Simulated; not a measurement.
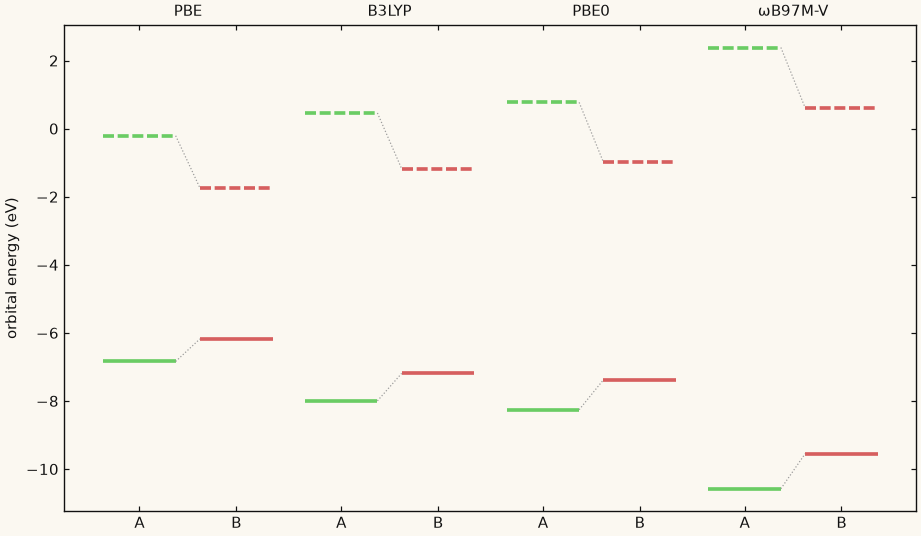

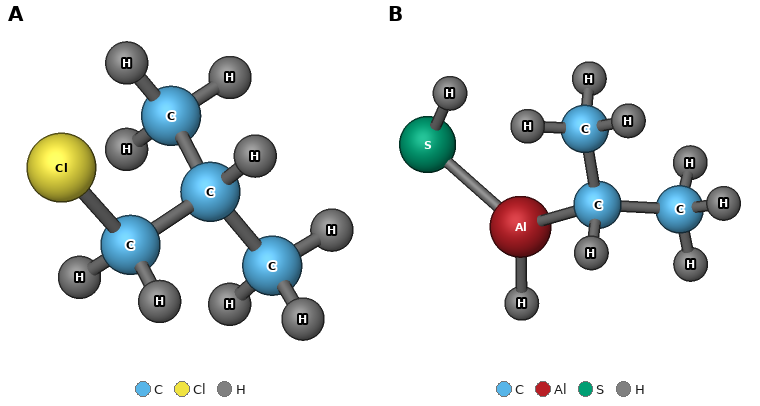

One change: A, C₄H₉Cl (SMILES CC(C)CCl), becomes B, C₃H₉AlS (SMILES C[CH](C)[AlH][SH]). CH₂Cl (bound through C) on C is replaced by AlH₂S (bound through Al). HOMO (solid) and LUMO (dashed) computed in def2-TZVPP at PBE0-D4/def2-TZVP geometries, both minima by their frequencies, gas phase. Empty levels above zero depend strongly on the basis.

> What does the change do to HOMO and LUMO?

PBE: the HOMO rises by 0.66 eV, the LUMO falls by 1.53 eV, and the separation goes from 6.63 to 4.44 eV. B3LYP: the HOMO rises by 0.81 eV, the LUMO falls by 1.64 eV, and the separation goes from 8.46 to 6.01 eV. PBE0: the HOMO rises by 0.88 eV, the LUMO falls by 1.75 eV, and the separation goes from 9.03 to 6.40 eV. ωB97M-V: the HOMO rises by 1.03 eV, the LUMO falls by 1.77 eV, and the separation goes from 12.96 to 10.17 eV.

> Do the functionals agree on the effect?

They agree on the direction for both levels; the HOMO shift lies between 0.66 and 1.03 eV and the LUMO shift between −1.77 and −1.53 eV, while the separations themselves differ by up to 6.3 eV between functionals.

Caveats: one conformer of each flexible molecule.
